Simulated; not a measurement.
Molecular dynamics of SiH2SF2 (part 1 of 5)

System: SiH2SF2.
Method: RKS B3LYP/def2-SVP.

It belongs to a series of runs on one base structure; here: dynamics from the highest image of the converged band. Figures and captions count atoms from 1; the log counts them from 0 in places.

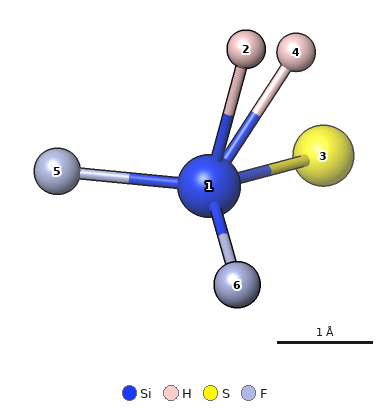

Figure 1. The structure as given in the input (ball-and-stick view, seen at a tilt; atoms are numbered from 1 in the order of the input).

### Input file
```yaml
crystal:
  periodic: [false, false, false]
  atoms:
    - { symbol: Si, position_ang: [-0.032163, 0.077869, 0.426196] }
    - { symbol: H, position_ang: [-0.163416, 0.41863, -1.22875] }
    - { symbol: S, position_ang: [0.698771, -1.757986, 0.182808] }
    - { symbol: H, position_ang: [0.203552, -0.504154, -1.131284] }
    - { symbol: F, position_ang: [-1.537726, 0.411703, 0.872638] }
    - { symbol: F, position_ang: [0.830884, 1.353938, 0.87829] }
basis:
  gaussian: { orbitals: def2-SVP }
hamiltonian:
  xc: b3lyp
md:
  timestep: 0.5
  n_steps: 200
  ensemble: nve
  temperature: 300.0
  initial_velocities: maxwell_boltzmann
  seed: 7602
```

Hardware: 2 threads of AMD EPYC (Zen 5), 16 GiB of memory available, shared host.

Command:
```bash
dft run input.yaml --threads 2 --pin off --max-ram 3072MiB --backend cpu --events-out ev --progress --plain --runs-dir out
```

### Output
```
Engine: dft, x86_64-unknown-linux-gnu
Functional definition: B3LYP
  parameter a0 = 0.2
  parameter ax = 0.72
  parameter ac = 0.81
  exchange = (1 - a0 - ax)*slater_x + ax*b88_x + a0*exact_x
  correlation = (1 - ac)*vwn_rpa_c + ac*lyp_c
725 factors; integrals over basis functions are off by at most 3.8e-4 eV
mean field evaluation 1: about -24168.7853 eV, gradient 4.2e1 eV
mean field evaluation 2: about -24164.2112 eV, gradient 6.8e1 eV
mean field evaluation 4: about -24171.7451 eV, gradient 7.9e-1 eV
mean field evaluation 8: about -24171.7450 eV, gradient 1.2e-2 eV
mean field -24171.74498854 eV, -888.2952441318 hartree, gradient 8.9e-6 eV, S^2 0.000000; 0 other end points of the search recorded, 0 dependent functions left out
the calculation of the forces begins
reference -24171.74517900 eV, -888.2952511309 hartree; 25, 25 occupied and 49, 49 virtual orbitals, 725 factors
md step     0: t =     0.00 fs  T =   300.0 K  F+E_penalty+E_count = -24171.74498854 eV  E_kin = 0.155112 eV  conserved = -24171.58987655 eV  (24 SCF iters)
these checks for a lower state are left out or cut short: starts, cluster_reference, orbital_swaps, neighbouring_geometries, increment
725 factors; integrals over basis functions are off by at most 3.8e-4 eV
mean field evaluation 16: about -24171.7451 eV, gradient 5.0e-1 eV
mean field -24171.74395046 eV, -888.2952059829 hartree, gradient 2.5e-5 eV, S^2 0.000000; 0 other end points of the search recorded, 0 dependent functions left out
the calculation of the forces begins
reference -24171.74414082 eV, -888.2952129784 hartree; 25, 25 occupied and 49, 49 virtual orbitals, 725 factors
md step     1: t =     0.50 fs  T =   298.0 K  F+E_penalty+E_count = -24171.74395046 eV  E_kin = 0.154077 eV  conserved = -24171.58987312 eV  (25 SCF iters)
[... from here on the SCF iterations and repeated set-up lines of each step are left out, up to the last step ...]
md step     2: t =     1.00 fs  T =   292.2 K  F+E_penalty+E_count = -24171.74091632 eV  E_kin = 0.151057 eV  conserved = -24171.58985980 eV  (24 SCF iters)
md step     3: t =     1.50 fs  T =   282.9 K  F+E_penalty+E_count = -24171.73610384 eV  E_kin = 0.146266 eV  conserved = -24171.58983770 eV  (25 SCF iters)
md step     4: t =     2.00 fs  T =   270.9 K  F+E_penalty+E_count = -24171.72986902 eV  E_kin = 0.140060 eV  conserved = -24171.58980894 eV  (25 SCF iters)
md step     5: t =     2.50 fs  T =   257.0 K  F+E_penalty+E_count = -24171.72267263 eV  E_kin = 0.132896 eV  conserved = -24171.58977635 eV  (25 SCF iters)
md step     6: t =     3.00 fs  T =   242.3 K  F+E_penalty+E_count = -24171.71503521 eV  E_kin = 0.125292 eV  conserved = -24171.58974315 eV  (26 SCF iters)
md step     7: t =     3.50 fs  T =   227.8 K  F+E_penalty+E_count = -24171.70748603 eV  E_kin = 0.117773 eV  conserved = -24171.58971255 eV  (26 SCF iters)
md step     8: t =     4.00 fs  T =   214.3 K  F+E_penalty+E_count = -24171.70051247 eV  E_kin = 0.110825 eV  conserved = -24171.58968729 eV  (22 SCF iters)
md step     9: t =     4.50 fs  T =   202.8 K  F+E_penalty+E_count = -24171.69451666 eV  E_kin = 0.104847 eV  conserved = -24171.58966932 eV  (23 SCF iters)
md step    10: t =     5.00 fs  T =   193.7 K  F+E_penalty+E_count = -24171.68978513 eV  E_kin = 0.100126 eV  conserved = -24171.58965948 eV  (22 SCF iters)
md step    11: t =     5.50 fs  T =   187.3 K  F+E_penalty+E_count = -24171.68647545 eV  E_kin = 0.096818 eV  conserved = -24171.58965743 eV  (22 SCF iters)
md step    12: t =     6.00 fs  T =   183.7 K  F+E_penalty+E_count = -24171.68462153 eV  E_kin = 0.094960 eV  conserved = -24171.58966171 eV  (23 SCF iters)
md step    13: t =     6.50 fs  T =   182.7 K  F+E_penalty+E_count = -24171.68415609 eV  E_kin = 0.094486 eV  conserved = -24171.58967013 eV  (23 SCF iters)
md step    14: t =     7.00 fs  T =   184.3 K  F+E_penalty+E_count = -24171.68494635 eV  E_kin = 0.095266 eV  conserved = -24171.58967988 eV  (23 SCF iters)
md step    15: t =     7.50 fs  T =   187.9 K  F+E_penalty+E_count = -24171.68683771 eV  E_kin = 0.097150 eV  conserved = -24171.58968811 eV  (23 SCF iters)
md step    16: t =     8.00 fs  T =   193.4 K  F+E_penalty+E_count = -24171.68969880 eV  E_kin = 0.100006 eV  conserved = -24171.58969231 eV  (24 SCF iters)
md step    17: t =     8.50 fs  T =   200.7 K  F+E_penalty+E_count = -24171.69346190 eV  E_kin = 0.103771 eV  conserved = -24171.58969072 eV  (26 SCF iters)
md step    18: t =     9.00 fs  T =   209.8 K  F+E_penalty+E_count = -24171.69815263 eV  E_kin = 0.108470 eV  conserved = -24171.58968215 eV  (25 SCF iters)
md step    19: t =     9.50 fs  T =   220.9 K  F+E_penalty+E_count = -24171.70390636 eV  E_kin = 0.114239 eV  conserved = -24171.58966691 eV  (25 SCF iters)
md step    20: t =    10.00 fs  T =   234.6 K  F+E_penalty+E_count = -24171.71096538 eV  E_kin = 0.121319 eV  conserved = -24171.58964647 eV  (26 SCF iters)
md step    21: t =    10.50 fs  T =   251.5 K  F+E_penalty+E_count = -24171.71965639 eV  E_kin = 0.130032 eV  conserved = -24171.58962420 eV  (26 SCF iters)
md step    22: t =    11.00 fs  T =   272.2 K  F+E_penalty+E_count = -24171.73034381 eV  E_kin = 0.140739 eV  conserved = -24171.58960464 eV  (25 SCF iters)
md step    23: t =    11.50 fs  T =   297.4 K  F+E_penalty+E_count = -24171.74336142 eV  E_kin = 0.153768 eV  conserved = -24171.58959390 eV  (25 SCF iters)
md step    24: t =    12.00 fs  T =   327.5 K  F+E_penalty+E_count = -24171.75892339 eV  E_kin = 0.169325 eV  conserved = -24171.58959888 eV  (24 SCF iters)
md step    25: t =    12.50 fs  T =   362.5 K  F+E_penalty+E_count = -24171.77702771 eV  E_kin = 0.187402 eV  conserved = -24171.58962553 eV  (25 SCF iters)
md step    26: t =    13.00 fs  T =   401.7 K  F+E_penalty+E_count = -24171.79737903 eV  E_kin = 0.207703 eV  conserved = -24171.58967565 eV  (24 SCF iters)
md step    27: t =    13.50 fs  T =   444.1 K  F+E_penalty+E_count = -24171.81937907 eV  E_kin = 0.229637 eV  conserved = -24171.58974207 eV  (25 SCF iters)
md step    28: t =    14.00 fs  T =   488.3 K  F+E_penalty+E_count = -24171.84225130 eV  E_kin = 0.252446 eV  conserved = -24171.58980565 eV  (25 SCF iters)
md step    29: t =    14.50 fs  T =   532.9 K  F+E_penalty+E_count = -24171.86534465 eV  E_kin = 0.275510 eV  conserved = -24171.58983508 eV  (25 SCF iters)
md step    30: t =    15.00 fs  T =   577.9 K  F+E_penalty+E_count = -24171.88857996 eV  E_kin = 0.298778 eV  conserved = -24171.58980238 eV  (24 SCF iters)
md step    31: t =    15.50 fs  T =   624.9 K  F+E_penalty+E_count = -24171.91281161 eV  E_kin = 0.323103 eV  conserved = -24171.58970900 eV  (24 SCF iters)
md step    32: t =    16.00 fs  T =   677.2 K  F+E_penalty+E_count = -24171.93972470 eV  E_kin = 0.350119 eV  conserved = -24171.58960580 eV  (24 SCF iters)
md step    33: t =    16.50 fs  T =   737.7 K  F+E_penalty+E_count = -24171.97100989 eV  E_kin = 0.381433 eV  conserved = -24171.58957674 eV  (25 SCF iters)
md step    34: t =    17.00 fs  T =   807.3 K  F+E_penalty+E_count = -24172.00710941 eV  E_kin = 0.417432 eV  conserved = -24171.58967784 eV  (24 SCF iters)
md step    35: t =    17.50 fs  T =   883.0 K  F+E_penalty+E_count = -24172.04643197 eV  E_kin = 0.456552 eV  conserved = -24171.58988046 eV  (24 SCF iters)
md step    36: t =    18.00 fs  T =   958.8 K  F+E_penalty+E_count = -24172.08581343 eV  E_kin = 0.495728 eV  conserved = -24171.59008531 eV  (24 SCF iters)
md step    37: t =    18.50 fs  T =  1028.6 K  F+E_penalty+E_count = -24172.12202141 eV  E_kin = 0.531827 eV  conserved = -24171.59019402 eV  (24 SCF iters)
md step    38: t =    19.00 fs  T =  1089.1 K  F+E_penalty+E_count = -24172.15326739 eV  E_kin = 0.563099 eV  conserved = -24171.59016885 eV  (25 SCF iters)
md step    39: t =    19.50 fs  T =  1140.7 K  F+E_penalty+E_count = -24172.17981848 eV  E_kin = 0.589777 eV  conserved = -24171.59004191 eV  (26 SCF iters)
md step    40: t =    20.00 fs  T =  1186.9 K  F+E_penalty+E_count = -24172.20354875 eV  E_kin = 0.613666 eV  conserved = -24171.58988275 eV  (26 SCF iters)
md step    41: t =    20.50 fs  T =  1232.2 K  F+E_penalty+E_count = -24172.22686530 eV  E_kin = 0.637099 eV  conserved = -24171.58976661 eV  (26 SCF iters)
md step    42: t =    21.00 fs  T =  1279.9 K  F+E_penalty+E_count = -24172.25153170 eV  E_kin = 0.661782 eV  conserved = -24171.58974936 eV  (26 SCF iters)
md step    43: t =    21.50 fs  T =  1330.5 K  F+E_penalty+E_count = -24172.27778726 eV  E_kin = 0.687935 eV  conserved = -24171.58985231 eV  (26 SCF iters)
md step    44: t =    22.00 fs  T =  1380.9 K  F+E_penalty+E_count = -24172.30403113 eV  E_kin = 0.713983 eV  conserved = -24171.59004810 eV  (26 SCF iters)
md step    45: t =    22.50 fs  T =  1425.5 K  F+E_penalty+E_count = -24172.32729714 eV  E_kin = 0.737046 eV  conserved = -24171.59025071 eV  (26 SCF iters)
md step    46: t =    23.00 fs  T =  1458.9 K  F+E_penalty+E_count = -24172.34462380 eV  E_kin = 0.754290 eV  conserved = -24171.59033370 eV  (25 SCF iters)
md step    47: t =    23.50 fs  T =  1479.1 K  F+E_penalty+E_count = -24172.35497045 eV  E_kin = 0.764770 eV  conserved = -24171.59020092 eV  (26 SCF iters)
md step    48: t =    24.00 fs  T =  1490.5 K  F+E_penalty+E_count = -24172.36055376 eV  E_kin = 0.770659 eV  conserved = -24171.58989454 eV  (25 SCF iters)
md step    49: t =    24.50 fs  T =  1501.7 K  F+E_penalty+E_count = -24172.36607478 eV  E_kin = 0.776452 eV  conserved = -24171.58962322 eV  (26 SCF iters)
md step    50: t =    25.00 fs  T =  1520.1 K  F+E_penalty+E_count = -24172.37556808 eV  E_kin = 0.785961 eV  conserved = -24171.58960712 eV  (26 SCF iters)
md step    51: t =    25.50 fs  T =  1546.0 K  F+E_penalty+E_count = -24172.38920863 eV  E_kin = 0.799354 eV  conserved = -24171.58985485 eV  (26 SCF iters)
md step    52: t =    26.00 fs  T =  1572.5 K  F+E_penalty+E_count = -24172.40321077 eV  E_kin = 0.813060 eV  conserved = -24171.59015057 eV  (26 SCF iters)
md step    53: t =    26.50 fs  T =  1591.2 K  F+E_penalty+E_count = -24172.41298693 eV  E_kin = 0.822715 eV  conserved = -24171.59027163 eV  (27 SCF iters)
md step    54: t =    27.00 fs  T =  1598.2 K  F+E_penalty+E_count = -24172.41651571 eV  E_kin = 0.826356 eV  conserved = -24171.59015953 eV  (27 SCF iters)
md step    55: t =    27.50 fs  T =  1596.5 K  F+E_penalty+E_count = -24172.41534091 eV  E_kin = 0.825430 eV  conserved = -24171.58991078 eV  (27 SCF iters)
md step    56: t =    28.00 fs  T =  1592.8 K  F+E_penalty+E_count = -24172.41321231 eV  E_kin = 0.823546 eV  conserved = -24171.58966615 eV  (27 SCF iters)
md step    57: t =    28.50 fs  T =  1594.4 K  F+E_penalty+E_count = -24172.41388831 eV  E_kin = 0.824350 eV  conserved = -24171.58953824 eV  (25 SCF iters)
md step    58: t =    29.00 fs  T =  1604.8 K  F+E_penalty+E_count = -24172.41933932 eV  E_kin = 0.829762 eV  conserved = -24171.58957761 eV  (26 SCF iters)
md step    59: t =    29.50 fs  T =  1623.0 K  F+E_penalty+E_count = -24172.42891768 eV  E_kin = 0.839149 eV  conserved = -24171.58976824 eV  (27 SCF iters)
md step    60: t =    30.00 fs  T =  1643.2 K  F+E_penalty+E_count = -24172.43962892 eV  E_kin = 0.849603 eV  conserved = -24171.59002581 eV  (26 SCF iters)
md step    61: t =    30.50 fs  T =  1658.1 K  F+E_penalty+E_count = -24172.44751032 eV  E_kin = 0.857301 eV  conserved = -24171.59020940 eV  (27 SCF iters)
md step    62: t =    31.00 fs  T =  1662.7 K  F+E_penalty+E_count = -24172.44984488 eV  E_kin = 0.859665 eV  conserved = -24171.59017946 eV  (27 SCF iters)
md step    63: t =    31.50 fs  T =  1658.1 K  F+E_penalty+E_count = -24172.44722923 eV  E_kin = 0.857317 eV  conserved = -24171.58991270 eV  (27 SCF iters)
md step    64: t =    32.00 fs  T =  1652.1 K  F+E_penalty+E_count = -24172.44378489 eV  E_kin = 0.854202 eV  conserved = -24171.58958279 eV  (26 SCF iters)
md step    65: t =    32.50 fs  T =  1653.6 K  F+E_penalty+E_count = -24172.44445437 eV  E_kin = 0.854990 eV  conserved = -24171.58946440 eV  (27 SCF iters)
md step    66: t =    33.00 fs  T =  1665.9 K  F+E_penalty+E_count = -24172.45098198 eV  E_kin = 0.861315 eV  conserved = -24171.58966741 eV  (27 SCF iters)
md step    67: t =    33.50 fs  T =  1683.2 K  F+E_penalty+E_count = -24172.46032411 eV  E_kin = 0.870305 eV  conserved = -24171.59001876 eV  (27 SCF iters)
md step    68: t =    34.00 fs  T =  1696.0 K  F+E_penalty+E_count = -24172.46715687 eV  E_kin = 0.876910 eV  conserved = -24171.59024681 eV  (27 SCF iters)
md step    69: t =    34.50 fs  T =  1697.5 K  F+E_penalty+E_count = -24172.46791531 eV  E_kin = 0.877694 eV  conserved = -24171.59022158 eV  (27 SCF iters)
md step    70: t =    35.00 fs  T =  1688.1 K  F+E_penalty+E_count = -24172.46284565 eV  E_kin = 0.872840 eV  conserved = -24171.59000570 eV  (27 SCF iters)
md step    71: t =    35.50 fs  T =  1673.8 K  F+E_penalty+E_count = -24172.45518720 eV  E_kin = 0.865438 eV  conserved = -24171.58974885 eV  (27 SCF iters)
md step    72: t =    36.00 fs  T =  1662.0 K  F+E_penalty+E_count = -24172.44890736 eV  E_kin = 0.859323 eV  conserved = -24171.58958405 eV  (27 SCF iters)
md step    73: t =    36.50 fs  T =  1657.5 K  F+E_penalty+E_count = -24172.44658411 eV  E_kin = 0.857002 eV  conserved = -24171.58958256 eV  (30 SCF iters)
md step    74: t =    37.00 fs  T =  1660.4 K  F+E_penalty+E_count = -24172.44823543 eV  E_kin = 0.858490 eV  conserved = -24171.58974566 eV  (32 SCF iters)
md step    75: t =    37.50 fs  T =  1665.8 K  F+E_penalty+E_count = -24172.45130508 eV  E_kin = 0.861302 eV  conserved = -24171.59000291 eV  (32 SCF iters)
md step    76: t =    38.00 fs  T =  1666.4 K  F+E_penalty+E_count = -24172.45181574 eV  E_kin = 0.861595 eV  conserved = -24171.59022077 eV  (32 SCF iters)
md step    77: t =    38.50 fs  T =  1656.0 K  F+E_penalty+E_count = -24172.44649158 eV  E_kin = 0.856244 eV  conserved = -24171.59024798 eV  (32 SCF iters)
md step    78: t =    39.00 fs  T =  1634.4 K  F+E_penalty+E_count = -24172.43506371 eV  E_kin = 0.845039 eV  conserved = -24171.59002447 eV  (31 SCF iters)
md step    79: t =    39.50 fs  T =  1608.1 K  F+E_penalty+E_count = -24172.42111102 eV  E_kin = 0.831445 eV  conserved = -24171.58966596 eV  (26 SCF iters)
md step    80: t =    40.00 fs  T =  1587.1 K  F+E_penalty+E_count = -24172.41005631 eV  E_kin = 0.820601 eV  conserved = -24171.58945500 eV  (31 SCF iters)
md step    81: t =    40.50 fs  T =  1577.2 K  F+E_penalty+E_count = -24172.40504756 eV  E_kin = 0.815478 eV  conserved = -24171.58956919 eV  (31 SCF iters)
md step    82: t =    41.00 fs  T =  1575.3 K  F+E_penalty+E_count = -24172.40439909 eV  E_kin = 0.814502 eV  conserved = -24171.58989681 eV  (31 SCF iters)
md step    83: t =    41.50 fs  T =  1572.5 K  F+E_penalty+E_count = -24172.40320121 eV  E_kin = 0.813042 eV  conserved = -24171.59015932 eV  (32 SCF iters)
md step    84: t =    42.00 fs  T =  1561.3 K  F+E_penalty+E_count = -24172.39741005 eV  E_kin = 0.807231 eV  conserved = -24171.59017889 eV  (31 SCF iters)
md step    85: t =    42.50 fs  T =  1540.7 K  F+E_penalty+E_count = -24172.38660354 eV  E_kin = 0.796624 eV  conserved = -24171.58997977 eV  (30 SCF iters)
md step    86: t =    43.00 fs  T =  1516.4 K  F+E_penalty+E_count = -24172.37375280 eV  E_kin = 0.784048 eV  conserved = -24171.58970503 eV  (31 SCF iters)
md step    87: t =    43.50 fs  T =  1496.2 K  F+E_penalty+E_count = -24172.36309238 eV  E_kin = 0.773592 eV  conserved = -24171.58950021 eV  (30 SCF iters)
md step    88: t =    44.00 fs  T =  1486.1 K  F+E_penalty+E_count = -24172.35782776 eV  E_kin = 0.768373 eV  conserved = -24171.58945450 eV  (30 SCF iters)
md step    89: t =    44.50 fs  T =  1487.5 K  F+E_penalty+E_count = -24172.35868708 eV  E_kin = 0.769103 eV  conserved = -24171.58958412 eV  (32 SCF iters)
md step    90: t =    45.00 fs  T =  1496.6 K  F+E_penalty+E_count = -24172.36363617 eV  E_kin = 0.773801 eV  conserved = -24171.58983492 eV  (30 SCF iters)
md step    91: t =    45.50 fs  T =  1506.1 K  F+E_penalty+E_count = -24172.36877911 eV  E_kin = 0.778694 eV  conserved = -24171.59008472 eV  (26 SCF iters)
md step    92: t =    46.00 fs  T =  1508.9 K  F+E_penalty+E_count = -24172.37032079 eV  E_kin = 0.780143 eV  conserved = -24171.59017758 eV  (25 SCF iters)
md step    93: t =    46.50 fs  T =  1502.7 K  F+E_penalty+E_count = -24172.36696195 eV  E_kin = 0.776946 eV  conserved = -24171.59001615 eV  (26 SCF iters)
md step    94: t =    47.00 fs  T =  1492.3 K  F+E_penalty+E_count = -24172.36126187 eV  E_kin = 0.771580 eV  conserved = -24171.58968176 eV  (26 SCF iters)
md step    95: t =    47.50 fs  T =  1487.0 K  F+E_penalty+E_count = -24172.35828512 eV  E_kin = 0.768851 eV  conserved = -24171.58943379 eV  (26 SCF iters)
md step    96: t =    48.00 fs  T =  1493.5 K  F+E_penalty+E_count = -24172.36171252 eV  E_kin = 0.772215 eV  conserved = -24171.58949738 eV  (26 SCF iters)
md step    97: t =    48.50 fs  T =  1510.1 K  F+E_penalty+E_count = -24172.37058777 eV  E_kin = 0.780764 eV  conserved = -24171.58982409 eV  (25 SCF iters)
md step    98: t =    49.00 fs  T =  1527.7 K  F+E_penalty+E_count = -24172.38001130 eV  E_kin = 0.789865 eV  conserved = -24171.59014664 eV  (32 SCF iters)
md step    99: t =    49.50 fs  T =  1537.2 K  F+E_penalty+E_count = -24172.38504757 eV  E_kin = 0.794803 eV  conserved = -24171.59024426 eV  (33 SCF iters)
md step   100: t =    50.00 fs  T =  1535.6 K  F+E_penalty+E_count = -24172.38406917 eV  E_kin = 0.793969 eV  conserved = -24171.59010048 eV  (31 SCF iters)
md step   101: t =    50.50 fs  T =  1526.6 K  F+E_penalty+E_count = -24172.37916598 eV  E_kin = 0.789322 eV  conserved = -24171.58984373 eV  (32 SCF iters)
md step   102: t =    51.00 fs  T =  1517.6 K  F+E_penalty+E_count = -24172.37427097 eV  E_kin = 0.784646 eV  conserved = -24171.58962488 eV  (32 SCF iters)
md step   103: t =    51.50 fs  T =  1514.9 K  F+E_penalty+E_count = -24172.37278770 eV  E_kin = 0.783239 eV  conserved = -24171.58954843 eV  (31 SCF iters)
md step   104: t =    52.00 fs  T =  1520.7 K  F+E_penalty+E_count = -24172.37591362 eV  E_kin = 0.786267 eV  conserved = -24171.58964656 eV  (32 SCF iters)
md step   105: t =    52.50 fs  T =  1532.2 K  F+E_penalty+E_count = -24172.38210091 eV  E_kin = 0.792221 eV  conserved = -24171.58987980 eV  (31 SCF iters)
md step   106: t =    53.00 fs  T =  1542.6 K  F+E_penalty+E_count = -24172.38771220 eV  E_kin = 0.797573 eV  conserved = -24171.59013897 eV  (31 SCF iters)
md step   107: t =    53.50 fs  T =  1544.4 K  F+E_penalty+E_count = -24172.38879112 eV  E_kin = 0.798523 eV  conserved = -24171.59026842 eV  (31 SCF iters)
md step   108: t =    54.00 fs  T =  1534.3 K  F+E_penalty+E_count = -24172.38346096 eV  E_kin = 0.793319 eV  conserved = -24171.59014220 eV  (30 SCF iters)
md step   109: t =    54.50 fs  T =  1516.1 K  F+E_penalty+E_count = -24172.37368224 eV  E_kin = 0.783871 eV  conserved = -24171.58981081 eV  (32 SCF iters)
md step   110: t =    55.00 fs  T =  1498.9 K  F+E_penalty+E_count = -24172.36450276 eV  E_kin = 0.775000 eV  conserved = -24171.58950288 eV  (31 SCF iters)
md step   111: t =    55.50 fs  T =  1491.3 K  F+E_penalty+E_count = -24172.36052497 eV  E_kin = 0.771048 eV  conserved = -24171.58947658 eV  (25 SCF iters)
md step   112: t =    56.00 fs  T =  1493.9 K  F+E_penalty+E_count = -24172.36214417 eV  E_kin = 0.772396 eV  conserved = -24171.58974851 eV  (32 SCF iters)
md step   113: t =    56.50 fs  T =  1499.4 K  F+E_penalty+E_count = -24172.36530185 eV  E_kin = 0.775225 eV  conserved = -24171.59007692 eV  (31 SCF iters)
md step   114: t =    57.00 fs  T =  1498.5 K  F+E_penalty+E_count = -24172.36500209 eV  E_kin = 0.774789 eV  conserved = -24171.59021262 eV  (27 SCF iters)
```

Run time: the B3LYP/def2-SVP dynamics run behind this (6 atoms in its input) took 80 s of wall time on 2 threads of AMD EPYC 9R45 (Zen 5). The machine was shared with other jobs. The program was a development build.
